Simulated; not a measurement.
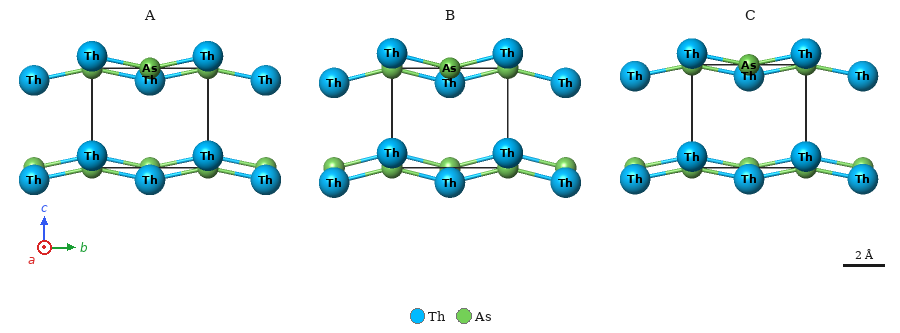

3 geometries from one relaxation of crystalline ThAs (built on the PbO type) (coarse preliminary run), in shuffled order. Style: ball-and-stick. Shown: the cell of the calculation, along the a axis.

Case: volume 40.255 Å^3/atom.

These are results of DFT PBE, scalar-relativistic, plane waves, PAW, not measurements. (plane-wave cutoff 420 eV; k-point mesh 4 × 4 × 4; occupations gaussian; smearing width 0.05 eV; no spin polarisation; cell relaxed at fixed volume; force threshold 0.04 eV/Å; at most 40 steps)

**Order the frames from highest to lowest energy.**

C, B, A. They are steps 0, 1, 4, at +20.0 meV per atom, +11.6 meV per atom relative to the last. Over 3 accepted moves (4 points after the start) the energy falls by 20.0 meV per atom. Largest force component: 0.36 eV/Å at the start, 0.005 eV/Å at the end. The pressure goes from −0.07 to −3.09 GPa. At 1 point the geometry stayed and the basis and grid were re-selected for the new cell (energy shift of less than 0.05 meV per atom at most each time). The largest moves relative to the cell, 0.058 Å, are those of Th atoms. As stays in place. The drawn cell changes at constant volume: a = b 5.627 → 5.724 Å (+1.7 %), c 5.086 → 4.915 Å (−3.4 %). Among the contacts that change: As–Th 2.868 → 2.924 Å. The space group stays P4/nmm (No. 129).

The PBE fixed-volume relaxation behind this (4 atoms in its input) took 20 s of wall time on 2 threads of Arm Neoverse V2, with a peak memory of 0.47 GiB. Launch command: `dft run input.yaml --threads 2 --pin off --max-ram 3072MiB --backend cpu --events-out ev --progress --plain --runs-dir out`. The host was shared, so the time is rough. The program was a development build.
